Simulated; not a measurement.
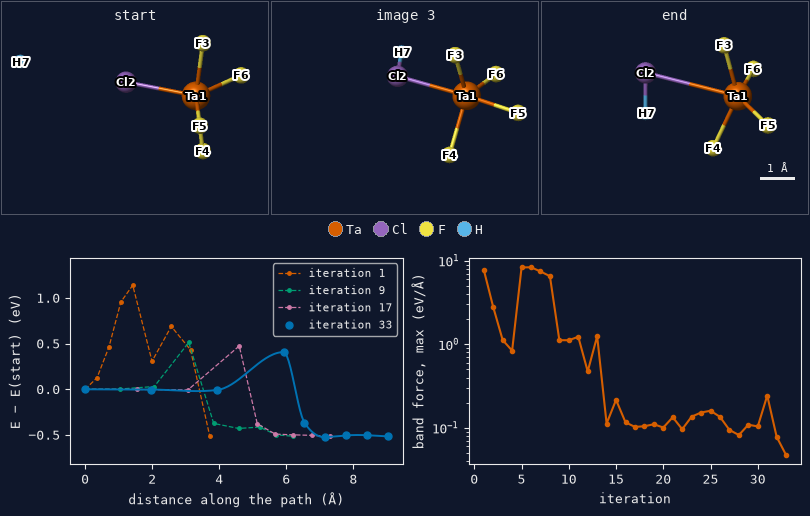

A nudged-elastic-band calculation for TaHClF4 (multiplicity 2), made up at the start of TaClF4 and H. Images are numbered from 0 (start) to 8 (end). The plot follows the band through its iterations. A ball-and-stick model, seen at a tilt.

All numbers below come from an electronic-structure code, UKS PBE0-D4/def2-SVP. Set-up: 7 movable images; climbing image; force threshold 0.05 eV/Å; iteration limit 60; starting path through a guess of the saddle point.

> Did the band converge, and can the barrier be trusted?

The run is converged, with reservations. The band converged in 33 iterations. The largest component of the band force went from 7.8 to 0.047 eV/Å. The climbing image converged on the top of the path. Its vibrational analysis gives one imaginary mode (1052i cm⁻¹), as a transition state must have. The first iteration put the highest image at 1.14 eV. Forward barrier 0.41 eV, backward barrier 0.92 eV, with image 3 at the top; the reaction energy is −0.51 eV. Image 5 lies below both ends, at −0.52 eV, which points to an intermediate minimum that so few images don't resolve.

Limits of the set-up: the start holds two separate molecules, 3.4 Å apart at their closest, whose relative position is a soft coordinate.

The run took 13 min on 4 threads of Intel(R) Xeon(R) Platinum 8375C CPU @ 2.90GHz (Ice Lake) (shared host), peak memory 0.45 GiB.
